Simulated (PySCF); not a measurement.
## Electronic structure of Cl···NH₄···NH₃···NH₃ in real space

```yaml
atoms:
  - { symbol: Cl, position_ang: [-0.2389, 0.2966, 1.0212] }
  - { symbol: H, position_ang: [-0.9472, -0.2533, -0.7163] }
  - { symbol: N, position_ang: [0.5981, -2.6154, -0.3541] }
  - { symbol: H, position_ang: [0.5260, -1.8715, 0.3546] }
  - { symbol: H, position_ang: [0.1605, -3.4461, 0.0351] }
  - { symbol: H, position_ang: [1.5845, -2.8265, -0.4762] }
  - { symbol: N, position_ang: [1.0420, 1.4484, -1.8246] }
  - { symbol: H, position_ang: [2.0394, 1.3383, -1.9843] }
  - { symbol: H, position_ang: [0.8005, 2.4009, -2.0836] }
  - { symbol: H, position_ang: [0.8781, 1.3551, -0.8121] }
  - { symbol: N, position_ang: [-0.8042, -0.6298, -1.7094] }
  - { symbol: H, position_ang: [-1.6632, -0.7254, -2.2423] }
  - { symbol: H, position_ang: [-0.1357, 0.0767, -2.1112] }
  - { symbol: H, position_ang: [-0.3161, -1.5434, -1.5259] }
```

Geometry: PBE0-D3(BJ)/def2-SVPD.

Method: wB97M-D3(BJ)/def2-TZVPD, SCF density, gas phase in PySCF 2.14.0.

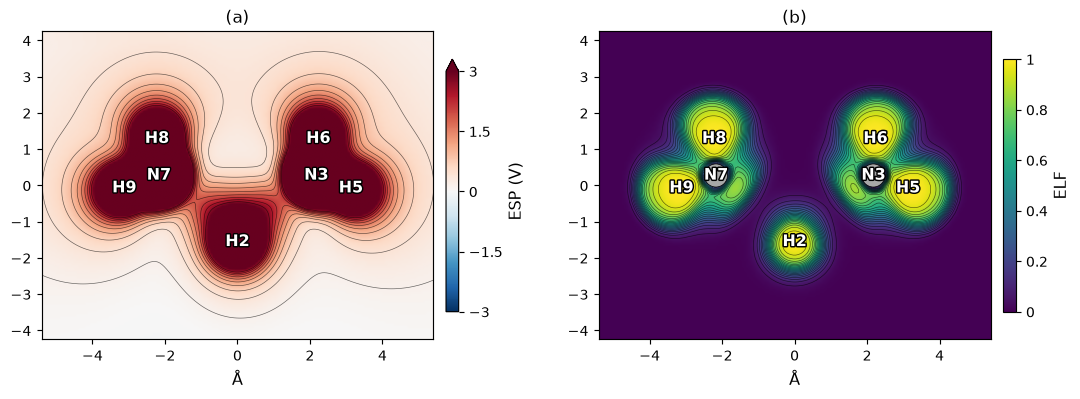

Figure 1. (a) electrostatic potential; (b) electron localisation function on the plane of atoms H8, N7 and H9. Grey discs cover the atomic cores in the ELF map.

**Describe what can be read from this map.**

The section cuts through H and N sites.
N–H (1.02 Å): the ELF climbs to about 1 towards the hydrogen, as it does in any bond to H (an ordinary covalent bond to hydrogen).
The potential has no marked negative region in this plane.

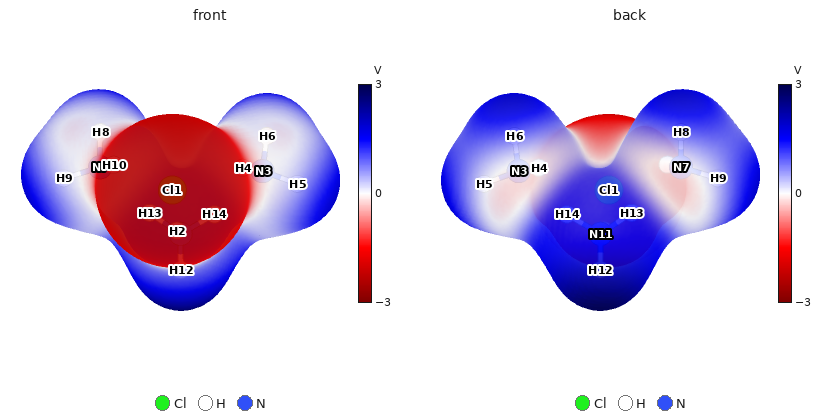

Figure 2. The molecular electrostatic potential painted on the density surface at 0.002 e/bohr³, seen from the front and from behind; the colour scale runs from red (negative) to blue (positive).

**Which sites attract a positive test charge, and which a negative one?**

A positive charge is drawn to the negative regions and a negative charge to the positive ones. The most negative region (about −2.3 V) lies over Cl1, the most positive (about +2.9 V) over H12.

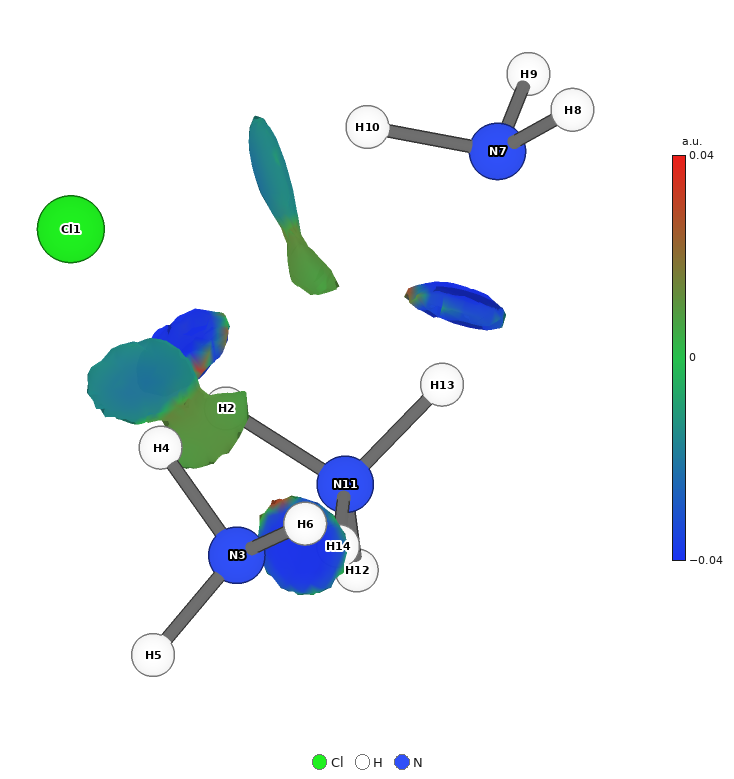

Figure 3. Non-covalent interaction (NCI) plot: the surface where the reduced density gradient is 0.5, for densities under 0.05 a.u., coloured by sign(λ₂)ρ; seen at an oblique angle.

**What holds or crowds the atoms apart from the covalent bonds?**

H2···Cl1 (2.0 Å): a hydrogen bond (blue, attractive); H4···Cl1 (2.4 Å): a hydrogen bond (blue, attractive); H14···N3 (1.8 Å): a hydrogen bond (blue, attractive); H10···Cl1 (2.4 Å): a hydrogen bond (blue, attractive); H13···N7 (1.8 Å): a hydrogen bond (blue, attractive).

Timing: the PySCF run behind this (14 atoms in its input) needed 2.5 min of wall time on one thread of Intel Xeon 6975P-C, with a peak memory of 0.86 GiB. The host was shared, so the time is rough.
